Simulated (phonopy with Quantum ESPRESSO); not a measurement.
# Atomic motion in the optical modes of WSe₂

Two layers of WSe₂; a = 3.271 Å in the plane. Drawn are three of the zone-centre modes. The arrows give direction and relative size of each atom's displacement. Modes computed with PBEsol in Quantum ESPRESSO and phonopy by finite displacements in a 1 × 1 × 1 supercell.

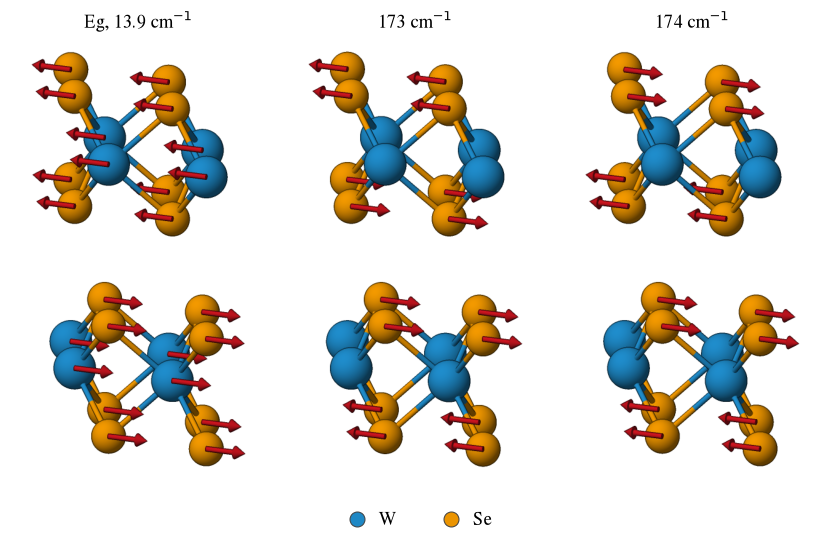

- The Eg mode at 13.9 cm⁻¹ is twofold, so the motion can also point elsewhere; in it W has 54 % of the kinetic energy.
- The mode at 173 cm⁻¹ is twofold, so the motion can also point elsewhere; in it only Se atoms move.
- The mode at 174 cm⁻¹ is twofold, so the motion can also point elsewhere; in it only Se atoms move.

Run time: 8.7 min on 4 threads of Arm Neoverse V1, shared host (Quantum ESPRESSO, forces on displaced supercells, PBEsol, WSe2, 6 atoms, k-mesh 9×9×1, supercell 1×1×1).

[This study's Quantum ESPRESSO runs used version 7.5.]
